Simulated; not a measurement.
## Electronic structure of WSeS (slab) in real space

```
CELL_PARAMETERS angstrom
3.22151 0.00000 0.00000
-1.61076 2.78991 0.00000
0.00000 0.00000 24.02202
ATOMIC_POSITIONS crystal
W 0.00000 0.00000 0.25885
S 0.33333 0.66667 0.32290
Se 0.33333 0.66667 0.18733
W 0.16667 0.66667 0.51174
S 0.50000 0.33333 0.44766
Se 0.50000 0.33333 0.58324
```

Theory: DFT PBE+D3(BJ), scalar-relativistic, plane waves, PAW.

The density is the valence pseudo-density of a PAW calculation; it isn't the true density close to the nuclei.

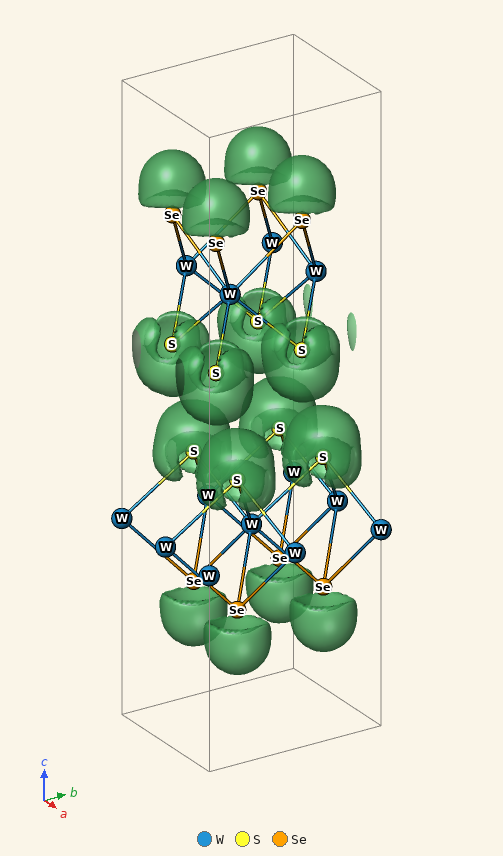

Figure 1. Isosurface of the ELF at 0.8 (green), seen slightly off an axis. Only the valence region is drawn (cores and ρ < 0.01 e/Å³ removed). Sticks mark near contacts.

### What do the ELF domains correspond to?

The surface consists of two lobes on Se, pointing away from the bonds (lone pairs) and two regions wrapped around S (the valence shell of each), counted in one cell of 6 atoms. Counts are for one cell; the picture repeats the cell along the surface. Profiles from the grid: W–S (2.41 Å): the ELF peaks at about 0.85 in the valence shell of S, 0.8 Å from its nucleus, and is about 0.50 at the midpoint. W–Se (2.53 Å): the ELF is about 0.55 at the midpoint.

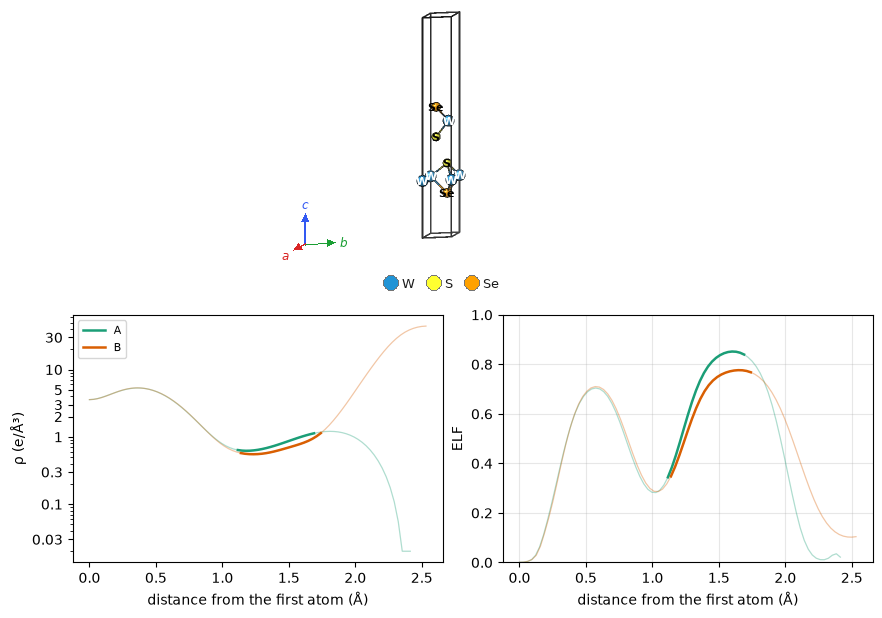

Figure 2. Valence charge density (pseudo) and ELF along straight lines between neighbouring atoms. Thin, pale parts lie inside the atomic spheres. The structure is drawn too.

### Which curve belongs to which contact (W–S and W–Se)? The first atom named is at distance zero.

Curve A: W–S (2.41 Å): the density is about 0.62 e/Å³ at the midpoint; the ELF peaks at about 0.85 in the valence shell of S, 0.8 Å from its nucleus, and is about 0.50 at the midpoint. Curve B: W–Se (2.53 Å): ρ is about 0.55 e/Å³ halfway; the ELF is about 0.55 at the midpoint.

### Does the calculation make it a metal, or give it a gap?

It is gapped, with a Kohn–Sham gap of 1.2 eV on the k-point mesh, an upper bound to the gap of this method.

The PBE+D3(BJ) relaxation behind this (6 atoms in its input) took 3.6 min of wall time on one thread of Arm Neoverse V1, with a peak memory of 0.65 GiB. Command: `dft run input.yaml --threads 1 --pin off --max-ram 3072MiB --backend cpu --events-out ev --progress --plain --runs-dir out`. The host was shared with other jobs. The program was a development build.
